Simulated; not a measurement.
```sh
dft run in.yaml --threads 2 --pin off --events-out ev --progress --plain --max-ram 5222MiB
```

```yaml
crystal:
  periodic: [false, false, false]
  atoms:
    - {symbol: Cl, position_ang: [0.090378, -0.216033, -2.544056]}
    - {symbol: H, position_ang: [-0.099327, 0.096635, -1.297936]}
    - {symbol: Se, position_ang: [-0.379599, 0.575428, 0.868360]}
    - {symbol: H, position_ang: [-0.667475, -0.838221, 1.137334]}
    - {symbol: H, position_ang: [1.054384, 0.359096, 1.093145]}
basis:
  gaussian: {orbitals: "def2-TZVPPD.json"}
hamiltonian: {xc: pbe, dispersion: d4}
```

Geometry: a pair of rigid molecules at a changed separation.

Describe the molecule in this file.

The species is ClH3Se. Its SMILES string is `Cl.[SeH2]`. Judged by distances it falls into 2 fragments: HCl, H2Se. Coordination: 1 Se bent.

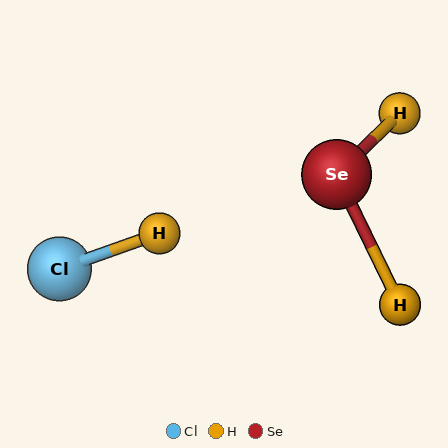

Time and hardware: the PBE-D4/def2-TZVPPD run behind this (5 atoms in its input) took 1.6 s (wall time) on 2 threads of Arm Neoverse V1. The host was shared, and the program was a development build.
